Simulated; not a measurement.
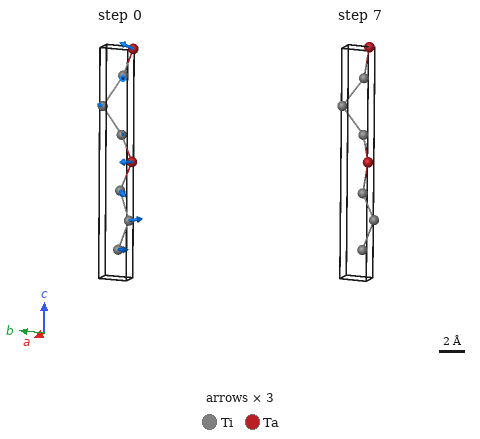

The structure of a crystal of TaTi₃ (a generated structure, set up in P1) (coarse preliminary run) before (left) and after (right) a relaxation, at one scale. The blue arrows give the displacements (the part carried along by the change of the cell is left out), magnified 3 times.

The picture is a ball-and-stick view of the cell of the calculation, seen from a free direction.

Level of theory: DFT PBE, scalar-relativistic, plane waves, PAW. (plane-wave cutoff 420 eV; k-point mesh 12 × 12 × 1; occupations gaussian; smearing width 0.2 eV; no spin polarisation; cell and atoms relaxed; force threshold 0.025 eV/Å; at most 60 steps)

Describe what moved and what it gained.

Answer. The run was cut off at its time limit before the relaxation converged, so the last structure is only a point on the way. Over 6 accepted moves (7 points after the start) the energy falls by 0.709 eV per cell of the calculation. The largest force component goes from 2.1 to 0.011 eV/Å. The pressure goes from 1.02 to 0.04 GPa. The line search rejected the trial step at point 6 of the run. The largest move relative to the cell is that of a Ta atom, 0.43 Å in a general direction near [1 2 0]. By element the largest moves are Ta 0.43 Å, Ti 0.40 Å. The volume changes by −1.4 %, with a 2.931 → 3.008 Å (+2.6 %), b 2.939 → 2.892 Å (−1.6 %), c 19.039 → 18.979 Å (−0.3 %), α 90.4° → 90.0°, β 88.8° → 90.0°, γ 119.3° → 121.3°. Near-neighbour distances that change, for instance: Ta–Ti 2.915 → 3.345 Å, Ti–Ti 3.355 → 2.933 Å, Ta–Ti 2.465 → 2.844 Å, Ti–Ti 3.194 → 2.862 Å. Within 0.06 Å the space group is P1 at the start and Amm2 at the end; at a tighter tolerance small leftover displacements or strains of the cell lower it. Cost: 9.7 min on 1 thread of Arm Neoverse V2, on a shared host, peak memory 0.69 GiB.
